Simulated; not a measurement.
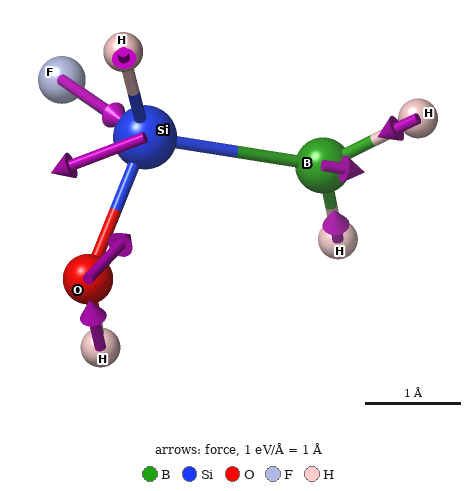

Starting geometry of BSiH$_{4}$OF with the computed forces as purple arrows. The picture is a ball-and-stick view, seen at a tilt.

The start comes from PBE-D4/def2-SVP.

Theory: RKS PBE0-D4/def2-TZVP. Settings: force threshold 0.005 eV/Å; at most 150 steps.

Is this structure relaxed? If not, where do the atoms go?

Answer. It isn't relaxed: the largest force vector, on the F atom, is 1.28 eV/Å. The final displacements have little in common with the starting forces (cosine between the two patterns 0.25). The largest move after the best rigid fit is that of an H atom, 0.19 Å. Largest moves by element: H 0.19 Å, F 0.09 Å, O 0.07 Å, Si 0.05 Å, B 0.02 Å. Among the contacts that change: F–Si 1.648 → 1.606 Å, O–Si 1.681 → 1.640 Å, B–H 1.217 → 1.195 Å, H–Si 1.496 → 1.479 Å. Among the angles between lasting bonds that change: B–Si–O 107.4° → 111.2°, Si–O–H 114.6° → 117.9°. After 11 accepted moves (13 points after the start) the energy has fallen by 7.22 kJ/mol. Largest force component: 1.1 eV/Å at the start, 0.0036 eV/Å at the end. The line search rejected the trial steps at points 4, 11 of the run, counted from 0. The run took 45 s on 2 threads of Arm Neoverse V1, with other jobs on the host.
